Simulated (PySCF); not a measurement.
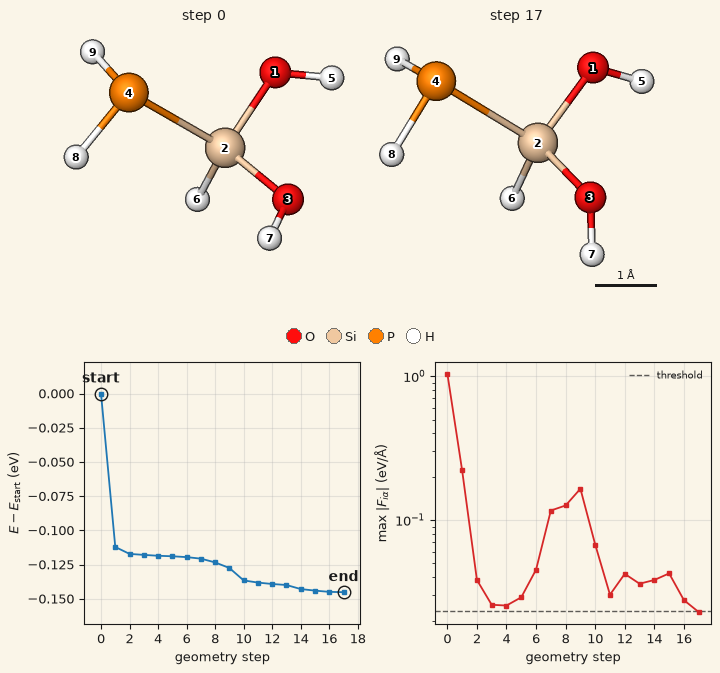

First and last geometry of a relaxation of SiPH$_{5}$O$_{2}$, with the history of the run. The picture is a ball-and-stick view, seen at a tilt.

The start comes from GFN2-xTB.

Level of theory: PBE0-D3(BJ)/def2-SVP geometry optimisation, gas phase (PySCF). 

### Read the history and describe the run.

It converged. The energy falls by 0.145 eV in 17 geometry steps. Largest force component: 1 eV/Å at the start, 0.023 eV/Å at the end. H7 moves most after the best rigid fit: 0.56 Å. By element the largest moves are H 0.56 Å, O 0.36 Å, P 0.21 Å, Si 0.17 Å. Some distances before and after: P4–H9 1.380 → 1.430 Å, P4–H8 1.386 → 1.431 Å, O1–Si2 1.618 → 1.656 Å, Si2–H6 1.465 → 1.500 Å. Among the angles between lasting bonds that change: Si2–O3–H7 121.3° → 116.7°, O1–Si2–O3 106.4° → 110.6°, Si2–P4–H8 95.3° → 92.4°. Among other motions, groups turn about Si2–O3 by about 70°, O1–Si2 by about 30°.

The PBE0-D3(BJ)/def2-SVP geometry optimisation behind this (9 atoms in its input) took 52 s on one thread (processor not recorded).
